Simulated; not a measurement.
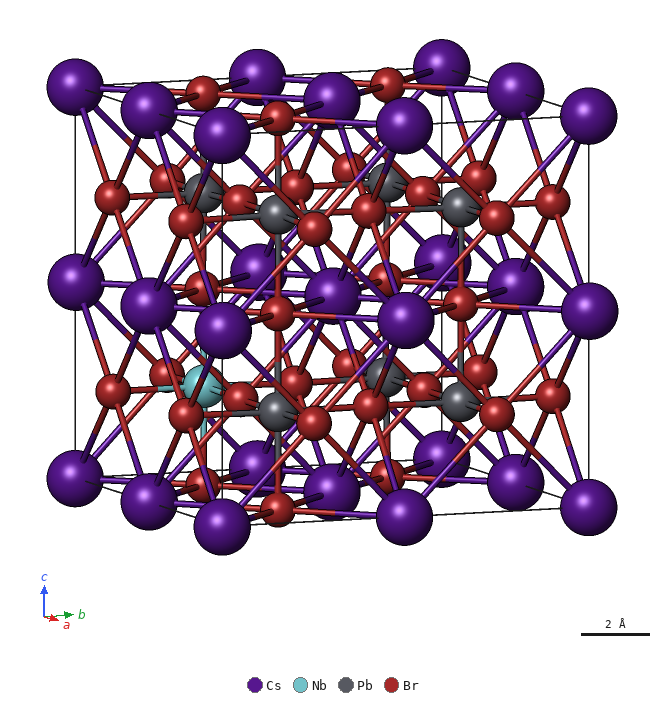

Figure 1. The input geometry (ball-and-stick view of the cell of the calculation, seen slightly off an axis). An atom can appear more than once, as a periodic image.

# Geometry relaxation, with input and output: Cs8NbPb7Br23 (part 1 of 2)

The run: geometry relaxation of Cs8NbPb7Br23 (defect cell, 39 atoms in the cell). Method and program: DFT, PBEsol, PAW, plane waves.

## Input
```yaml
crystal:
  lattice:
    - [11.763330, 0.000000, 0.000000]
    - [0.000000, 11.763330, 0.000000]
    - [0.000000, 0.000000, 11.763330]
  atoms:
    - { symbol: Cs, position: [0.999151, 0.999903, 0.998306] }
    - { symbol: Cs, position: [0.000436, 0.002179, 0.499938] }
    - { symbol: Cs, position: [0.997444, 0.497743, 0.998216] }
    - { symbol: Cs, position: [0.001250, 0.500210, 0.501083] }
    - { symbol: Cs, position: [0.501699, 0.000268, 0.000845] }
    - { symbol: Cs, position: [0.497288, 0.001694, 0.500802] }
    - { symbol: Cs, position: [0.500273, 0.499250, 0.001007] }
    - { symbol: Cs, position: [0.502690, 0.501594, 0.501824] }
    - { symbol: Nb, position: [0.252371, 0.250275, 0.253154] }
    - { symbol: Pb, position: [0.249693, 0.250134, 0.746241] }
    - { symbol: Pb, position: [0.250206, 0.745947, 0.251054] }
    - { symbol: Pb, position: [0.252090, 0.751072, 0.748593] }
    - { symbol: Pb, position: [0.750018, 0.251923, 0.248631] }
    - { symbol: Pb, position: [0.752619, 0.251747, 0.753505] }
    - { symbol: Pb, position: [0.749725, 0.750519, 0.249538] }
    - { symbol: Pb, position: [0.750754, 0.751554, 0.746970] }
    - { symbol: Br, position: [0.246749, 0.249896, 0.000203] }
    - { symbol: Br, position: [0.247558, 0.247603, 0.501981] }
    - { symbol: Br, position: [0.249958, 0.752662, 0.997306] }
    - { symbol: Br, position: [0.247624, 0.748086, 0.499642] }
    - { symbol: Br, position: [0.751219, 0.251361, 0.999151] }
    - { symbol: Br, position: [0.751112, 0.251381, 0.500246] }
    - { symbol: Br, position: [0.750690, 0.751044, 0.500042] }
    - { symbol: Br, position: [0.000302, 0.250018, 0.250570] }
    - { symbol: Br, position: [0.003385, 0.250031, 0.747263] }
    - { symbol: Br, position: [0.999897, 0.749295, 0.248752] }
    - { symbol: Br, position: [0.000662, 0.748494, 0.750347] }
    - { symbol: Br, position: [0.499203, 0.250789, 0.249939] }
    - { symbol: Br, position: [0.498243, 0.248595, 0.753702] }
    - { symbol: Br, position: [0.501199, 0.751417, 0.249018] }
    - { symbol: Br, position: [0.499271, 0.747600, 0.750543] }
    - { symbol: Br, position: [0.249516, 0.003119, 0.251417] }
    - { symbol: Br, position: [0.249824, 0.000349, 0.746907] }
    - { symbol: Br, position: [0.250509, 0.498826, 0.248030] }
    - { symbol: Br, position: [0.248284, 0.502952, 0.748351] }
    - { symbol: Br, position: [0.745057, 0.003734, 0.251299] }
    - { symbol: Br, position: [0.752521, 0.000264, 0.748390] }
    - { symbol: Br, position: [0.750518, 0.504440, 0.251310] }
    - { symbol: Br, position: [0.749983, 0.499344, 0.750116] }
  symmetry: { detect: false }
kpoints:
  mp_grid: { grid: [1, 1, 1], shift: [0.25, 0.25, 0.25] }
hamiltonian:
  xc: pbesol
scf:
  occupations: { method: fermi_dirac, width: 0.01 }
relax:
  f_tol: 0.03
  max_steps: 80
  escape_saddle: false
  adjacent_minimum: "off"
output:
  forces: true
  eigenvalues: true
  populations: true
  write_density: true
  write_potential: true
  elf: true
  volumetric_format: npy
```

Hardware: 1 × NVIDIA H100 80GB HBM3, 4 threads of AMD EPYC, 45 GiB of memory available, shared host.

Command:
```bash
dft run in.yaml --threads 4 --pin off --max-ram 42750MiB --runs-dir r --events-out ev --progress --plain --backend cuda --devices 0, --max-vram 37GiB
```

## Log
```
Pseudopotentials: kind: paw
Functional definition: PBEsol
  exchange = pbesol_x
  correlation = pbesol_c
Crystal: 39 atoms, lattice volume = 1627.762 Å³
Basis set: ecut = 420 eV, 31799 PW (Γ), exchange–correlation on 160×160×160 points (8 copies of the dense FFT grid, shifted against one another)
Bands: 211, of which v1, the nominal top of the filled ones, is band 172 counted from 1 (171 counted from 0)
Symmetry: 1 space group operations
k-points: 1
Non-local potential: Cs, projectors of the file, l = 0: 3, l = 1: 2, l = 2: 2, l = 3: 2
Non-local potential: Nb, projectors of the file, l = 0: 3, l = 1: 2, l = 2: 2, l = 3: 1
Non-local potential: Pb, projectors of the file, l = 0: 2, l = 1: 2, l = 2: 2, l = 3: 2
Non-local potential: Br, projectors of the file, l = 0: 2, l = 1: 2, l = 2: 2
PAW form: soft (Blöchl's): semilocal exchange-correlation on the pseudo side does not see the compensation charge
PAW frozen core: Cs, regenerated for the run's functional, and the local potential with it (the file was generated under x = pbe(κ = 0.804, μ = 0.2195149727645171), c = pbe(β = 0.06672455060314922))
PAW frozen core: Nb, regenerated for the run's functional, and the local potential with it (the file was generated under x = pbe(κ = 0.804, μ = 0.2195149727645171), c = pbe(β = 0.06672455060314922))
PAW frozen core: Pb, regenerated for the run's functional, and the local potential with it (the file was generated under x = pbe(κ = 0.804, μ = 0.2195149727645171), c = pbe(β = 0.06672455060314922))
PAW frozen core: Br, regenerated for the run's functional, and the local potential with it (the file was generated under x = pbe(κ = 0.804, μ = 0.2195149727645171), c = pbe(β = 0.06672455060314922))
PAW one-centre angular grid: Cs, 194 points (default); XC on 64 Gauss nodes
PAW one-centre angular grid: Nb, 590 points (default); XC on 64 Gauss nodes
PAW one-centre angular grid: Pb, 590 points (default); XC on 64 Gauss nodes
PAW one-centre angular grid: Br, 110 points (default); XC on 64 Gauss nodes
Initial density: superposition of atomic densities (neutral atoms: chi_scale 0, normalization atom), corrected by the library's trained network
Initial wavefunctions: pseudopotential atomic-orbital guess
Functional: x = pbesol(κ = 0.804, μ = 0.12345679012345678), c = pbesol(β = 0.046)
SCF iter   1: F=—  HF=-194449.219266 eV  |F-HF|=—  |Δ(HF+E_count)|=         —  Δρ=6.85e-3  dr2=4.91e0  ethr=1.77e-3  ⟨swp⟩=7.0  Hψ=903  notcnv=0  defer=24
preconditioner: auto → LDOS  [insulator: Δε(μ)=0.069 eV  Ē_g=7.923 eV  σ=0.010 eV  W_gap=0.55  n_scr=250 (ndim 8)  ℏωp=13.1 eV  f_vac=0.066  D(μ)=128.71/eV (n_scr^D=1502)  ε∞_Penn≈3.8  β→1.0]
SCF iter   2: F=—  HF=-194449.515176 eV  |F-HF|=—  |Δ(HF+E_count)|=   2.96e-1  Δρ=1.59e-2  dr2=8.28e0  ethr=1.43e-3  ⟨swp⟩=2.0  Hψ=252  notcnv=0  defer=28
preconditioner: auto → Resta (q_TF=auto, 2.106 Å⁻¹)  ε∞=3.7  [insulator: Δε(μ)=0.107 eV  Ē_g=7.964 eV  σ=0.010 eV  W_gap=0.99  n_scr=250 (ndim 8)  ℏωp=13.1 eV  f_vac=0.064  D(μ)=1.86/eV (n_scr^D=0)  ε∞_Penn≈3.7  β→0.5]
SCF iter   3: F=—  HF=-194449.206163 eV  |F-HF|=—  |Δ(HF+E_count)|=   3.09e-1  Δρ=9.57e-3  dr2=5.90e0  ethr=1.43e-3  ⟨swp⟩=2.0  Hψ=184  notcnv=0  defer=28
SCF iter   4: F=—  HF=-194449.363409 eV  |F-HF|=—  |Δ(HF+E_count)|=   1.57e-1  Δρ=1.31e-2  dr2=7.22e0  ethr=1.43e-3  ⟨swp⟩=2.0  Hψ=247  notcnv=0  defer=25
SCF iter   5: F=—  HF=-194449.259354 eV  |F-HF|=—  |Δ(HF+E_count)|=   1.04e-1  Δρ=9.32e-3  dr2=6.34e0  ethr=1.43e-3  ⟨swp⟩=1.0  Hψ=178  notcnv=0  defer=25
SCF iter   6: F=—  HF=-194449.112498 eV  |F-HF|=—  |Δ(HF+E_count)|=   1.47e-1  Δρ=7.39e-3  dr2=4.46e0  ethr=1.43e-3  ⟨swp⟩=1.0  Hψ=178  notcnv=0  defer=25
SCF iter   7: F=—  HF=-194449.073247 eV  |F-HF|=—  |Δ(HF+E_count)|=   3.93e-2  Δρ=4.01e-3  dr2=2.45e-1  ethr=1.30e-3  ⟨swp⟩=1.0  Hψ=178  notcnv=0  defer=26
SCF iter   8: F=—  HF=-194449.160754 eV  |F-HF|=—  |Δ(HF+E_count)|=   8.75e-2  Δρ=9.09e-3  dr2=5.20e0  ethr=7.12e-5  ⟨swp⟩=2.0  Hψ=249  notcnv=0  defer=32
SCF iter   9: F=—  HF=-194449.129910 eV  |F-HF|=—  |Δ(HF+E_count)|=   3.08e-2  Δρ=7.94e-3  dr2=4.64e0  ethr=7.12e-5  ⟨swp⟩=1.0  Hψ=178  notcnv=0  defer=32
SCF iter  10: F=—  HF=-194449.069151 eV  |F-HF|=—  |Δ(HF+E_count)|=   6.08e-2  Δρ=1.73e-3  dr2=8.29e-2  ethr=7.12e-5  ⟨swp⟩=2.0  Hψ=184  notcnv=0  defer=32
SCF iter  11: F=—  HF=-194449.075047 eV  |F-HF|=—  |Δ(HF+E_count)|=   5.90e-3  Δρ=4.06e-3  dr2=1.32e0  ethr=2.41e-5  ⟨swp⟩=1.0  Hψ=178  notcnv=0  defer=33  recentre
SCF iter  12: F=—  HF=-194449.068626 eV  |F-HF|=—  |Δ(HF+E_count)|=   6.42e-3  Δρ=7.33e-4  dr2=1.99e-2  ethr=2.41e-5  ⟨swp⟩=1.0  Hψ=178  notcnv=0  defer=33
SCF iter  13: F=—  HF=-194449.068863 eV  |F-HF|=—  |Δ(HF+E_count)|=   2.37e-4  Δρ=1.27e-3  dr2=8.37e-2  ethr=5.80e-6  ⟨swp⟩=1.0  Hψ=211  notcnv=0  defer=33
SCF iter  14: F=—  HF=-194449.068756 eV  |F-HF|=—  |Δ(HF+E_count)|=   1.07e-4  Δρ=1.03e-3  dr2=8.58e-2  ethr=5.80e-6  ⟨swp⟩=1.0  Hψ=178  notcnv=0  defer=33
SCF iter  15: F=—  HF=-194449.068491 eV  |F-HF|=—  |Δ(HF+E_count)|=   2.65e-4  Δρ=4.94e-4  dr2=2.07e-2  ethr=5.80e-6  ⟨swp⟩=1.0  Hψ=178  notcnv=0  defer=33
SCF iter  16: F=—  HF=-194449.068404 eV  |F-HF|=—  |Δ(HF+E_count)|=   8.66e-5  Δρ=1.38e-4  dr2=1.27e-3  ethr=5.80e-6  ⟨swp⟩=1.0  Hψ=178  notcnv=0  defer=33
SCF iter  17: F=—  HF=-194449.068454 eV  |F-HF|=—  |Δ(HF+E_count)|=   4.94e-5  Δρ=3.71e-4  dr2=1.17e-2  ethr=3.70e-7  ⟨swp⟩=1.0  Hψ=178  notcnv=0  defer=33
SCF iter  18: F=—  HF=-194449.068430 eV  |F-HF|=—  |Δ(HF+E_count)|=   2.36e-5  Δρ=2.86e-4  dr2=4.72e-3  ethr=3.70e-7  ⟨swp⟩=1.0  Hψ=178  notcnv=0  defer=33
SCF iter  19: F=—  HF=-194449.068408 eV  |F-HF|=—  |Δ(HF+E_count)|=   2.25e-5  Δρ=5.94e-5  dr2=1.02e-4  ethr=3.70e-7  ⟨swp⟩=1.0  Hψ=178  notcnv=0  defer=33
SCF iter  20: F=-194449.068405 eV  HF=-194449.068407 eV  |F-HF|=2.12e-6  |Δ(HF+E_count)|=   9.70e-7  Δρ=1.51e-5  dr2=5.17e-6  ethr=6.54e-9  ⟨swp⟩=30.0  Hψ=3058  notcnv=0
relax step   1: F+E_penalty+E_count = -194449.06840465 eV  Δ(F+E_penalty+E_count) = +0.000e0 eV  max|allowed force component| = 1.247e0 eV/Å  Δτ_max = 0.0000 Å  (20 SCF iters, dr2 threshold 2.25e-5 eV, accepted)
Initial density: handed on by an earlier stage of this run
Initial wavefunctions: those handed on with the density
preconditioner: auto → LDOS  [insulator: Δε(μ)=0.135 eV  Ē_g=7.983 eV  σ=0.010 eV  W_gap=0.57  n_scr=250 (ndim 8)  ℏωp=13.1 eV  f_vac=0.065  D(μ)=130.60/eV (n_scr^D=1502)  ε∞_Penn≈3.7  β→1.0]
relax step   2: F+E_penalty+E_count = -194449.83584369 eV  Δ(F+E_penalty+E_count) = -7.674e-1 eV  max|allowed force component| = 4.863e-1 eV/Å  Δτ_max = 0.1790 Å  (35 SCF iters, dr2 threshold 9.72e-5 eV, accepted)
preconditioner: auto → LDOS  [insulator: Δε(μ)=0.130 eV  Ē_g=7.994 eV  σ=0.010 eV  W_gap=0.51  n_scr=250 (ndim 8)  ℏωp=13.1 eV  f_vac=0.065  D(μ)=124.71/eV (n_scr^D=1364)  ε∞_Penn≈3.7  β→1.0]
relax step   3: F+E_penalty+E_count = -194450.02889608 eV  Δ(F+E_penalty+E_count) = -1.931e-1 eV  max|allowed force component| = 1.898e-1 eV/Å  Δτ_max = 0.1451 Å  (29 SCF iters, dr2 threshold 1.48e-5 eV, accepted)
preconditioner: auto → LDOS  [metal: Δε(μ)=0.011 eV  Ē_g=7.975 eV  σ=0.010 eV  W_gap=0.28  n_scr=250 (ndim 8)  ℏωp=13.1 eV  f_vac=0.064  D(μ)=99.54/eV (n_scr^D=1020)  β→1.0]
relax step   4: F+E_penalty+E_count = -194450.06155855 eV  Δ(F+E_penalty+E_count) = -3.266e-2 eV  max|allowed force component| = 1.475e-1 eV/Å  Δτ_max = 0.0508 Å  (35 SCF iters, dr2 threshold 5.48e-6 eV, accepted)
preconditioner: auto → LDOS  [insulator: Δε(μ)=0.047 eV  Ē_g=7.965 eV  σ=0.010 eV  W_gap=0.82  n_scr=250 (ndim 8)  ℏωp=13.1 eV  f_vac=0.067  D(μ)=32.60/eV (n_scr^D=178)  ε∞_Penn≈3.7  β→1.0]
preconditioner: auto → Resta (q_TF=auto, 2.106 Å⁻¹)  ε∞=3.7  [insulator: Δε(μ)=0.200 eV  Ē_g=7.968 eV  σ=0.010 eV  W_gap=1.00  n_scr=250 (ndim 8)  ℏωp=13.1 eV  f_vac=0.069  D(μ)=0.02/eV (n_scr^D=0)  ε∞_Penn≈3.7  β→0.5]
relax step   5: F+E_penalty+E_count = -194450.09754767 eV  Δ(F+E_penalty+E_count) = -3.599e-2 eV  max|allowed force component| = 2.518e-1 eV/Å  Δτ_max = 0.1953 Å  (21 SCF iters, dr2 threshold 3.31e-6 eV, accepted)
preconditioner: auto → LDOS  [insulator: Δε(μ)=0.032 eV  Ē_g=7.969 eV  σ=0.010 eV  W_gap=0.67  n_scr=250 (ndim 8)  ℏωp=13.1 eV  f_vac=0.070  D(μ)=57.59/eV (n_scr^D=460)  ε∞_Penn≈3.7  β→1.0]
preconditioner: auto → Resta (q_TF=auto, 2.106 Å⁻¹)  ε∞=3.7  [insulator: Δε(μ)=0.105 eV  Ē_g=7.970 eV  σ=0.010 eV  W_gap=0.99  n_scr=250 (ndim 8)  ℏωp=13.1 eV  f_vac=0.070  D(μ)=2.14/eV (n_scr^D=0)  ε∞_Penn≈3.7  β→0.5]
relax step   6: F+E_penalty+E_count = -194450.14453876 eV  Δ(F+E_penalty+E_count) = -4.699e-2 eV  max|allowed force component| = 1.945e-1 eV/Å  Δτ_max = 0.0706 Å  (12 SCF iters, dr2 threshold 3.83e-5 eV, accepted)
preconditioner: auto → LDOS  [insulator: Δε(μ)=0.072 eV  Ē_g=7.971 eV  σ=0.010 eV  W_gap=0.95  n_scr=250 (ndim 8)  ℏωp=13.1 eV  f_vac=0.076  D(μ)=10.68/eV (n_scr^D=32)  ε∞_Penn≈3.7  β→1.0]
relax step   7: F+E_penalty+E_count = -194450.23627365 eV  Δ(F+E_penalty+E_count) = -9.173e-2 eV  max|allowed force component| = 1.417e-1 eV/Å  Δτ_max = 0.1951 Å  (24 SCF iters, dr2 threshold 2.26e-5 eV, accepted)
preconditioner: auto → LDOS  [insulator: Δε(μ)=0.088 eV  Ē_g=7.969 eV  σ=0.010 eV  W_gap=0.98  n_scr=250 (ndim 8)  ℏωp=13.1 eV  f_vac=0.086  D(μ)=4.90/eV (n_scr^D=6)  ε∞_Penn≈3.7  β→1.0]
relax step   8: F+E_penalty+E_count = -194450.28299458 eV  Δ(F+E_penalty+E_count) = -4.672e-2 eV  max|allowed force component| = 2.246e-1 eV/Å  Δτ_max = 0.1936 Å  (13 SCF iters, dr2 threshold 1.07e-5 eV, accepted)
preconditioner: auto → LDOS  [insulator: Δε(μ)=0.047 eV  Ē_g=7.963 eV  σ=0.010 eV  W_gap=0.83  n_scr=250 (ndim 8)  ℏωp=13.1 eV  f_vac=0.090  D(μ)=31.57/eV (n_scr^D=178)  ε∞_Penn≈3.7  β→1.0]
relax step   9: F+E_penalty+E_count = -194450.34212716 eV  Δ(F+E_penalty+E_count) = -5.913e-2 eV  max|allowed force component| = 1.771e-1 eV/Å  Δτ_max = 0.1100 Å  (11 SCF iters, dr2 threshold 2.68e-5 eV, accepted)
preconditioner: auto → LDOS  [insulator: Δε(μ)=0.054 eV  Ē_g=7.959 eV  σ=0.010 eV  W_gap=0.87  n_scr=250 (ndim 8)  ℏωp=13.1 eV  f_vac=0.096  D(μ)=23.92/eV (n_scr^D=122)  ε∞_Penn≈3.7  β→1.0]
preconditioner: auto → Resta (q_TF=auto, 2.106 Å⁻¹)  ε∞=3.7  [insulator: Δε(μ)=0.105 eV  Ē_g=7.945 eV  σ=0.010 eV  W_gap=0.99  n_scr=250 (ndim 8)  ℏωp=13.1 eV  f_vac=0.098  D(μ)=2.06/eV (n_scr^D=0)  ε∞_Penn≈3.7  β→0.5]
relax step  10: F+E_penalty+E_count = -194450.42008589 eV  Δ(F+E_penalty+E_count) = -7.796e-2 eV  max|allowed force component| = 6.029e-2 eV/Å  Δτ_max = 0.1972 Å  (10 SCF iters, dr2 threshold 1.95e-5 eV, accepted)
preconditioner: auto → LDOS  [insulator: Δε(μ)=0.059 eV  Ē_g=7.943 eV  σ=0.010 eV  W_gap=0.90  n_scr=250 (ndim 8)  ℏωp=13.1 eV  f_vac=0.103  D(μ)=18.83/eV (n_scr^D=80)  ε∞_Penn≈3.7  β→1.0]
preconditioner: auto → Resta (q_TF=auto, 2.106 Å⁻¹)  ε∞=3.8  [insulator: Δε(μ)=0.129 eV  Ē_g=7.927 eV  σ=0.010 eV  W_gap=1.00  n_scr=250 (ndim 8)  ℏωp=13.1 eV  f_vac=0.104  D(μ)=0.62/eV (n_scr^D=0)  ε∞_Penn≈3.8  β→0.5]
relax step  11: F+E_penalty+E_count = -194450.46341539 eV  Δ(F+E_penalty+E_count) = -4.333e-2 eV  max|allowed force component| = 6.863e-2 eV/Å  Δτ_max = 0.1951 Å  (16 SCF iters, accepted)
preconditioner: auto → LDOS  [insulator: Δε(μ)=0.065 eV  Ē_g=7.924 eV  σ=0.010 eV  W_gap=0.93  n_scr=250 (ndim 8)  ℏωp=13.1 eV  f_vac=0.103  D(μ)=14.29/eV (n_scr^D=56)  ε∞_Penn≈3.8  β→1.0]
relax step  12: F+E_penalty+E_count = -194450.51291743 eV  Δ(F+E_penalty+E_count) = -4.950e-2 eV  max|allowed force component| = 4.865e-2 eV/Å  Δτ_max = 0.2000 Å  (13 SCF iters, accepted)
preconditioner: auto → LDOS  [insulator: Δε(μ)=0.086 eV  Ē_g=7.914 eV  σ=0.010 eV  W_gap=0.97  n_scr=250 (ndim 8)  ℏωp=13.1 eV  f_vac=0.104  D(μ)=5.29/eV (n_scr^D=18)  ε∞_Penn≈3.8  β→1.0]
relax step  13: F+E_penalty+E_count = -194450.56236840 eV  Δ(F+E_penalty+E_count) = -4.945e-2 eV  max|allowed force component| = 4.057e-2 eV/Å  Δτ_max = 0.1959 Å  (12 SCF iters, dr2 threshold 1.19e-6 eV, accepted)
preconditioner: auto → Resta (q_TF=auto, 2.106 Å⁻¹)  ε∞=3.8  [insulator: Δε(μ)=0.119 eV  Ē_g=7.893 eV  σ=0.010 eV  W_gap=0.99  n_scr=250 (ndim 8)  ℏωp=13.1 eV  f_vac=0.106  D(μ)=1.16/eV (n_scr^D=0)  ε∞_Penn≈3.8]
preconditioner: auto → LDOS  [insulator: Δε(μ)=0.066 eV  Ē_g=7.936 eV  σ=0.010 eV  W_gap=0.93  n_scr=250 (ndim 8)  ℏωp=13.1 eV  f_vac=0.106  D(μ)=13.70/eV (n_scr^D=56)  ε∞_Penn≈3.7  β→1.0]
relax step  14: F+E_penalty+E_count = -194450.61649578 eV  Δ(F+E_penalty+E_count) = -5.413e-2 eV  max|allowed force component| = 5.407e-2 eV/Å  Δτ_max = 0.1934 Å  (14 SCF iters, accepted)
preconditioner: auto → Resta (q_TF=auto, 2.106 Å⁻¹)  ε∞=3.8  [insulator: Δε(μ)=0.128 eV  Ē_g=7.868 eV  σ=0.010 eV  W_gap=1.00  n_scr=250 (ndim 8)  ℏωp=13.1 eV  f_vac=0.105  D(μ)=0.67/eV (n_scr^D=0)  ε∞_Penn≈3.8]
preconditioner: auto → LDOS  [insulator: Δε(μ)=0.051 eV  Ē_g=7.911 eV  σ=0.010 eV  W_gap=0.85  n_scr=250 (ndim 8)  ℏωp=13.1 eV  f_vac=0.105  D(μ)=27.12/eV (n_scr^D=146)  ε∞_Penn≈3.8  β→1.0]
relax step  15: F+E_penalty+E_count = -194450.65223277 eV  Δ(F+E_penalty+E_count) = -3.574e-2 eV  max|allowed force component| = 9.459e-2 eV/Å  Δτ_max = 0.1908 Å  (12 SCF iters, dr2 threshold 2.03e-6 eV, accepted)
preconditioner: auto → LDOS  [insulator: Δε(μ)=0.097 eV  Ē_g=7.858 eV  σ=0.010 eV  W_gap=0.98  n_scr=250 (ndim 8)  ℏωp=13.1 eV  f_vac=0.103  D(μ)=3.12/eV (n_scr^D=6)  ε∞_Penn≈3.8  β→1.0]
relax step  16: F+E_penalty+E_count = -194450.69221202 eV  Δ(F+E_penalty+E_count) = -3.998e-2 eV  max|allowed force component| = 1.127e-1 eV/Å  Δτ_max = 0.1375 Å  (10 SCF iters, dr2 threshold 8.95e-6 eV, accepted)
preconditioner: auto → LDOS  [insulator: Δε(μ)=0.096 eV  Ē_g=7.860 eV  σ=0.010 eV  W_gap=0.98  n_scr=250 (ndim 8)  ℏωp=13.1 eV  f_vac=0.102  D(μ)=3.32/eV (n_scr^D=6)  ε∞_Penn≈3.8  β→1.0]
preconditioner: auto → Resta (q_TF=auto, 2.106 Å⁻¹)  ε∞=3.8  [insulator: Δε(μ)=0.137 eV  Ē_g=7.864 eV  σ=0.010 eV  W_gap=1.00  n_scr=250 (ndim 8)  ℏωp=13.1 eV  f_vac=0.102  D(μ)=0.44/eV (n_scr^D=0)  ε∞_Penn≈3.8  β→0.5]
relax step  17: F+E_penalty+E_count = -194450.73094303 eV  Δ(F+E_penalty+E_count) = -3.873e-2 eV  max|allowed force component| = 8.318e-2 eV/Å  Δτ_max = 0.1963 Å  (10 SCF iters, dr2 threshold 1.27e-5 eV, accepted)
preconditioner: auto → Resta (q_TF=auto, 2.106 Å⁻¹)  ε∞=3.8  [insulator: Δε(μ)=0.113 eV  Ē_g=7.852 eV  σ=0.010 eV  W_gap=0.99  n_scr=250 (ndim 8)  ℏωp=13.1 eV  f_vac=0.101  D(μ)=1.52/eV (n_scr^D=0)  ε∞_Penn≈3.8]
preconditioner: auto → LDOS  [insulator: Δε(μ)=0.093 eV  Ē_g=7.843 eV  σ=0.010 eV  W_gap=0.98  n_scr=250 (ndim 8)  ℏωp=13.1 eV  f_vac=0.101  D(μ)=4.04/eV (n_scr^D=6)  ε∞_Penn≈3.8  β→1.0]
relax step  18: F+E_penalty+E_count = -194450.74505787 eV  Δ(F+E_penalty+E_count) = -1.411e-2 eV  max|allowed force component| = 9.094e-2 eV/Å  Δτ_max = 0.1616 Å  (9 SCF iters, dr2 threshold 3.77e-6 eV, accepted)
preconditioner: auto → Resta (q_TF=auto, 2.106 Å⁻¹)  ε∞=3.8  [insulator: Δε(μ)=0.112 eV  Ē_g=7.851 eV  σ=0.010 eV  W_gap=0.99  n_scr=250 (ndim 8)  ℏωp=13.1 eV  f_vac=0.101  D(μ)=1.59/eV (n_scr^D=0)  ε∞_Penn≈3.8]
preconditioner: auto → LDOS  [insulator: Δε(μ)=0.097 eV  Ē_g=7.845 eV  σ=0.010 eV  W_gap=0.98  n_scr=250 (ndim 8)  ℏωp=13.1 eV  f_vac=0.101  D(μ)=3.20/eV (n_scr^D=6)  ε∞_Penn≈3.8  β→1.0]
relax step  19: F+E_penalty+E_count = -194450.75873454 eV  Δ(F+E_penalty+E_count) = -1.368e-2 eV  max|allowed force component| = 8.903e-2 eV/Å  Δτ_max = 0.0615 Å  (9 SCF iters, dr2 threshold 4.50e-6 eV, accepted)
preconditioner: auto → Resta (q_TF=auto, 2.106 Å⁻¹)  ε∞=3.8  [insulator: Δε(μ)=0.109 eV  Ē_g=7.852 eV  σ=0.010 eV  W_gap=0.99  n_scr=250 (ndim 8)  ℏωp=13.1 eV  f_vac=0.102  D(μ)=1.84/eV (n_scr^D=0)  ε∞_Penn≈3.8]
```

Time and hardware: the PBEsol relaxation behind this (39 atoms in its input) took 2.2 min on one NVIDIA H100 GPU, with 4 threads of AMD EPYC 7R13. The machine was shared, so the time is rough. The program was a development build.
